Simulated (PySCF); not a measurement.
# NMR shielding calculation, with input and output: C₈H₁₅NO (charge +2)

- system: C₈H₁₅NO, charge +2, SMILES c1cc[nH+]cc1.C[O+](C)C
- method: GIAO LDA/6-31G* NMR shielding, non-relativistic, IEF-PCM benzene (PySCF 2.14.0)

The geometry comes from this level: GFN2-xTB. Figures and captions count atoms from 1; the log counts them from 0 in places.

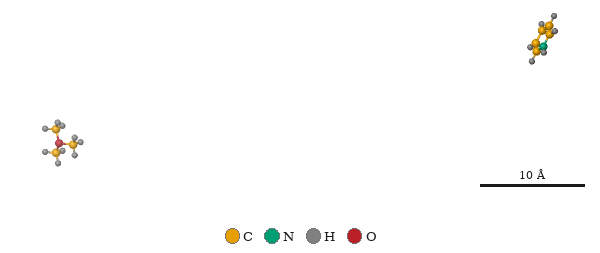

Fig. 1: The structure (ball-and-stick view, seen at a tilt). Bond lengths as drawn: C–C 1.38 to 1.39 Å, C–H 1.08 to 1.09 Å, C–N 1.34 Å, C–O 1.44 Å and H–N 1.02 Å.

## The input
```
{"job": {"kind": "nmr", "xc": "LDA", "basis": "6-31G*", "pop": true, "solvent": "benzene"}, "charge": 2, "multiplicity": 1, "parts": [{"atoms": "0-11", "charge": 1, "multiplicity": 1}, {"atoms": "12-24", "charge": 1, "multiplicity": 1}]}
C     -4.080512   -25.128793     2.910778
C     -4.856222   -26.205174     3.328944
C     -5.993925   -26.529178     2.617145
N     -6.335566   -25.811304     1.542509
C     -5.613446   -24.771426     1.113358
C     -4.466396   -24.403875     1.787896
H     -3.186918   -24.858464     3.452841
H     -4.581001   -26.784825     4.195853
H     -6.632274   -27.354397     2.897179
H     -7.178673   -26.066682     1.030736
H     -5.959046   -24.244145     0.236223
H     -3.884129   -23.564858     1.441159
C      5.655735    28.096064    -2.713654
O      5.654925    29.504871    -2.396511
C      6.089060    29.742589    -1.039782
C      6.438904    30.261901    -3.344228
H      6.660843    27.672524    -2.660069
H      5.254552    27.970968    -3.718877
H      5.000874    27.585655    -2.008210
H      7.117251    29.410267    -0.882603
H      6.010050    30.810016    -0.836593
H      5.419931    29.206927    -0.367409
H      7.490464    29.968518    -3.321002
H      6.344158    31.319641    -3.100233
H      6.029310    30.093566    -4.339506
```

The first line tells a small driver script what to run in PySCF; the rest is the geometry in Å.

Machine: 1 CPU thread, shared host.

Launch command:
```bash
OMP_NUM_THREADS=1 python <driver script> task.json out
```

## Log
```
coarse grid: 20136 points
cycle   1  E = -439.4746267587  dE =  1.457e+00  |g| = 4.828e-01  |ddm| = 4.602e+00
cycle   2  E = -439.3417339284  dE =  1.329e-01  |g| = 8.262e-01  |ddm| = 1.248e+00
cycle   3  E = -439.5223393504  dE = -1.806e-01  |g| = 2.387e-01  |ddm| = 9.686e-01
cycle   4  E = -439.5370474110  dE = -1.471e-02  |g| = 5.437e-02  |ddm| = 2.426e-01
cycle   5  E = -439.5377539930  dE = -7.066e-04  |g| = 1.673e-02  |ddm| = 5.903e-02
cycle   6  E = -439.5378070449  dE = -5.305e-05  |g| = 8.384e-03  |ddm| = 1.897e-02
cycle   7  E = -439.5378248578  dE = -1.781e-05  |g| = 9.069e-04  |ddm| = 7.340e-03
cycle   8  E = -439.5378250404  dE = -1.825e-07  |g| = 3.585e-04  |ddm| = 1.068e-03
final grid: 192448 points
cycle   9  E = -439.4520847724  dE = -4.334e-05  |g| = 9.736e-03  |ddm| = 2.480e-02
cycle  10  E = -439.4520561434  dE =  2.863e-05  |g| = 1.516e-02  |ddm| = 1.899e-02
cycle  11  E = -439.4521064723  dE = -5.033e-05  |g| = 2.574e-03  |ddm| = 1.125e-02
cycle  12  E = -439.4521078691  dE = -1.397e-06  |g| = 4.549e-04  |ddm| = 2.217e-03
cycle  13  E = -439.4521079097  dE = -4.060e-08  |g| = 2.205e-04  |ddm| = 5.691e-04
cycle  14  E = -439.4521079235  dE = -1.376e-08  |g| = 2.667e-05  |ddm| = 2.144e-04
cycle  15  E = -439.4521079236  dE = -1.389e-10  |g| = 1.086e-05  |ddm| = 2.972e-05
converged SCF energy = -439.4521079236

GIAO shielding tensors (ppm)
atom      isotropic    diamagn.    paramagn.     s11        s22        s33       span
  0 C       48.581     276.876    -228.295    -55.161      5.640    195.264    250.425
  1 C       65.362     226.560    -161.198    -31.101     37.528    189.658    220.759
  2 C       59.942     203.230    -143.288    -25.865     36.197    169.494    195.359
  3 N       79.214     304.027    -224.813    -52.556     55.691    234.506    287.062
  4 C       59.973     297.714    -237.741    -25.819     36.267    169.471    195.290
  5 C       65.395     296.914    -231.519    -31.066     37.637    189.614    220.680
  6 H       22.823      51.446     -28.623     20.139     21.830     26.502      6.363
  7 H       23.296     -10.952      34.248     20.317     23.014     26.557      6.240
  8 H       23.217     -35.551      58.768     19.225     24.241     26.185      6.960
  9 H       21.176       2.181      18.995     14.561     23.411     25.557     10.996
 10 H       23.222      66.951     -43.728     19.232     24.245     26.190      6.958
 11 H       23.303      86.111     -62.808     20.328     23.019     26.562      6.235
 12 C      118.121     342.857    -224.736     72.842     84.162    197.357    124.515
 13 O      312.962     379.617     -66.655    270.307    334.251    334.327     64.019
 14 C      118.100     235.783    -117.683     72.800     84.118    197.381    124.580
 15 C      118.077     183.918     -65.841     72.716     84.133    197.382    124.666
 16 H       27.503      73.294     -45.791     24.500     25.282     32.727      8.227
 17 H       27.304      66.731     -39.428     24.001     24.687     33.223      9.223
 18 H       27.303      71.673     -44.370     23.999     24.687     33.223      9.224
 19 H       27.501      23.264       4.237     24.496     25.281     32.726      8.230
 20 H       27.306      12.480      14.826     24.001     24.691     33.226      9.225
 21 H       27.302      27.289       0.013     24.001     24.683     33.223      9.222
 22 H       27.499      -1.130      28.629     24.492     25.279     32.725      8.234
 23 H       27.296      -8.885      36.181     23.996     24.678     33.215      9.219
 24 H       27.306       1.041      26.265     24.001     24.691     33.225      9.224

== part 1 alone, relaxed ==
coarse grid: 10216 points
cycle   1  E = -246.4693604113  dE =  1.060e+00  |g| = 3.894e-01  |ddm| = 3.581e+00
cycle   2  E = -246.3343339295  dE =  1.350e-01  |g| = 7.859e-01  |ddm| = 1.167e+00
cycle   3  E = -246.5066293720  dE = -1.723e-01  |g| = 1.572e-01  |ddm| = 8.615e-01
cycle   4  E = -246.5128593001  dE = -6.230e-03  |g| = 3.872e-02  |ddm| = 1.658e-01
cycle   5  E = -246.5131942376  dE = -3.349e-04  |g| = 1.583e-02  |ddm| = 4.489e-02
cycle   6  E = -246.5132549386  dE = -6.070e-05  |g| = 4.289e-03  |ddm| = 1.585e-02
cycle   7  E = -246.5132594899  dE = -4.551e-06  |g| = 5.297e-04  |ddm| = 4.246e-03
final grid: 99264 points
cycle   8  E = -246.4576524380  dE = -2.358e-05  |g| = 5.148e-03  |ddm| = 2.283e-02
cycle   9  E = -246.4576457455  dE =  6.692e-06  |g| = 7.402e-03  |ddm| = 1.153e-02
cycle  10  E = -246.4576583061  dE = -1.256e-05  |g| = 2.037e-03  |ddm| = 7.167e-03
cycle  11  E = -246.4576593793  dE = -1.073e-06  |g| = 2.809e-04  |ddm| = 1.966e-03
cycle  12  E = -246.4576593964  dE = -1.702e-08  |g| = 1.194e-04  |ddm| = 3.628e-04
cycle  13  E = -246.4576594002  dE = -3.814e-09  |g| = 1.641e-05  |ddm| = 1.103e-04
cycle  14  E = -246.4576594002  dE = -6.014e-11  |g| = 3.846e-06  |ddm| = 1.447e-05
converged SCF energy = -246.4576594002

GIAO shielding tensors (ppm)
atom      isotropic    diamagn.    paramagn.     s11        s22        s33       span
  0 C       48.606     257.244    -208.639    -55.093      5.621    195.289    250.381
  1 C       65.381     257.741    -192.361    -31.081     37.580    189.643    220.723
  2 C       59.948     259.051    -199.103    -25.836     36.210    169.470    195.306
  3 N       79.211     325.579    -246.368    -52.606     55.766    234.474    287.080
  4 C       59.976     259.071    -199.095    -25.812     36.267    169.473    195.285
  5 C       65.379     257.720    -192.341    -31.039     37.534    189.643    220.682
  6 H       22.820      27.214      -4.394     20.136     21.830     26.495      6.358
  7 H       23.300      27.318      -4.018     20.322     23.018     26.561      6.239
  8 H       23.221      27.436      -4.215     19.229     24.242     26.191      6.963
  9 H       21.179      26.978      -5.799     14.568     23.412     25.556     10.988
 10 H       23.223      27.438      -4.215     19.232     24.244     26.194      6.963
 11 H       23.300      27.312      -4.012     20.322     23.020     26.559      6.237

== part 2 alone, relaxed ==
coarse grid: 9928 points
cycle   1  E = -193.0103160136  dE =  3.931e-01  |g| = 2.849e-01  |ddm| = 2.891e+00
cycle   2  E = -193.0125236306  dE = -2.208e-03  |g| = 2.543e-01  |ddm| = 4.401e-01
cycle   3  E = -193.0284461623  dE = -1.592e-02  |g| = 6.635e-02  |ddm| = 2.606e-01
cycle   4  E = -193.0295176629  dE = -1.072e-03  |g| = 6.797e-03  |ddm| = 5.481e-02
cycle   5  E = -193.0295182159  dE = -5.530e-07  |g| = 6.793e-03  |ddm| = 9.086e-03
cycle   6  E = -193.0295266828  dE = -8.467e-06  |g| = 5.437e-04  |ddm| = 4.454e-03
final grid: 93184 points
cycle   7  E = -192.9984302993  dE = -1.926e-05  |g| = 7.801e-03  |ddm| = 1.446e-02
cycle   8  E = -192.9984120230  dE =  1.828e-05  |g| = 1.208e-02  |ddm| = 1.439e-02
cycle   9  E = -192.9984446827  dE = -3.266e-05  |g| = 1.670e-03  |ddm| = 8.298e-03
cycle  10  E = -192.9984452028  dE = -5.201e-07  |g| = 1.844e-04  |ddm| = 1.252e-03
cycle  11  E = -192.9984452106  dE = -7.821e-09  |g| = 1.217e-05  |ddm| = 1.674e-04
cycle  12  E = -192.9984452106  dE = -3.081e-11  |g| = 3.068e-06  |ddm| = 1.211e-05
converged SCF energy = -192.9984452106

GIAO shielding tensors (ppm)
atom      isotropic    diamagn.    paramagn.     s11        s22        s33       span
  0 C      118.045     250.190    -132.145     72.696     84.089    197.351    124.656
  1 O      312.891     386.171     -73.280    270.306    334.095    334.272     63.966
  2 C      118.065     250.188    -132.123     72.735     84.109    197.350    124.615
  3 C      118.044     250.194    -132.150     72.775     84.014    197.342    124.566
  4 H       27.500      28.853      -1.353     24.493     25.282     32.725      8.232
  5 H       27.300      28.396      -1.096     23.997     24.685     33.218      9.221
  6 H       27.293      28.388      -1.094     23.993     24.675     33.212      9.218
  7 H       27.500      28.852      -1.352     24.494     25.281     32.726      8.232
  8 H       27.293      28.387      -1.094     23.996     24.671     33.212      9.216
  9 H       27.305      28.401      -1.096     23.998     24.693     33.224      9.226
 10 H       27.501      28.852      -1.351     24.496     25.282     32.724      8.228
 11 H       27.299      28.394      -1.096     23.996     24.684     33.217      9.221
 12 H       27.292      28.386      -1.094     23.995     24.671     33.210      9.215
```

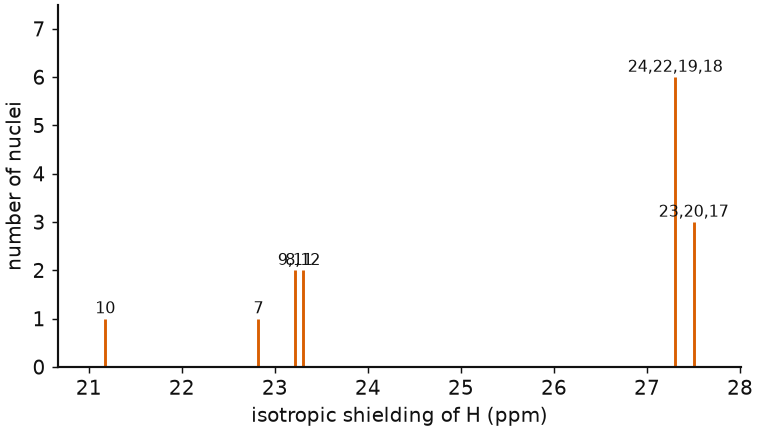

Fig. 2: Isotropic shieldings of the hydrogen nuclei in this fixed geometry, labelled by atom number; shielding grows to the right, so chemical shift grows to the left. The least shielded is H10 (21.2 ppm), the most shielded H17 (27.5 ppm).

## Summary

```tsv
quantity	value
outcome	converged
total energy	−439.452108 hartree
HOMO	−9.92 eV
LUMO	−5.34 eV
isotropic shielding, C	48.6 to 118.1 ppm
isotropic shielding, N	79.2 ppm
isotropic shielding, H	21.2 to 27.5 ppm
isotropic shielding, O	313.0 ppm
wall time	16 s
peak memory	0.84 GiB
```

Hardware: one thread of AMD EPYC 9R45. The machine was shared with other jobs.
